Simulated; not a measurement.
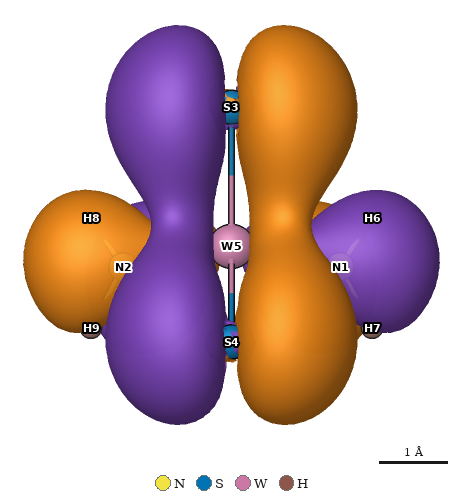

Figure. H4N2S2W (SMILES [NH2][W]([NH2])(=[S])=[S]). The HOMO−1 at ±0.06 Å⁻³ᐟ² (orange and purple are the two phases), seen from one side.

Geometry: PBE0-D4/def2-SVP; core potentials replace the inner electrons of W.

These are results of isolated molecule in a Gaussian basis; Kohn-Sham density functional theory, functional PBE0, not measurements.

The calculation's input:

```
crystal:
  periodic: [false, false, false]
  atoms:
    - {symbol: "N", position_ang: [1.215684, 0.751235, -0.454696]}
    - {symbol: N, position_ang: [0.042068, -1.642810, -2.202460]}
    - {symbol: S, position_ang: [-2.021844, 0.641251, -1.037714]}
    - {symbol: S, position_ang: [-0.331003, -1.723874, 1.066793]}
    - {symbol: W, position_ang: [-0.246584, -0.492121, -0.677244]}
    - {symbol: H, position_ang: [1.250350, 1.673682, -0.879063]}
    - {symbol: H, position_ang: [2.042065, 0.566130, 0.106577]}
    - {symbol: H, position_ang: [-0.271618, -1.430596, -3.145202]}
    - {symbol: H, position_ang: [0.520472, -2.538079, -2.159787]}
basis:
  gaussian:
    orbitals: def2-TZVPD
hamiltonian:
  xc: {name: PBE0}
output: {forces: true, orbitals: {seedname: orbitals}}
```

Run with:

```sh
dft run input.yaml --threads 2 --pin off --max-ram 5220MiB --events-out events.jsonl --progress --plain --runs-dir runs
```

### Where does this orbital lie, and at what energy?

By Hirshfeld shares it lies mainly on S4 (about 25 %), S3 (about 25 %), N2 (about 20 %), N1 (about 20 %) and W5 (about 10 %); largely a combination of lone pairs on S4, S3, N2 and N1. Its energy is −7.26 eV.

Run time: the run behind this (9 atoms in its input) took 11 s of wall time on 2 threads of Arm Neoverse V2. The host was shared, and the program was a development build.
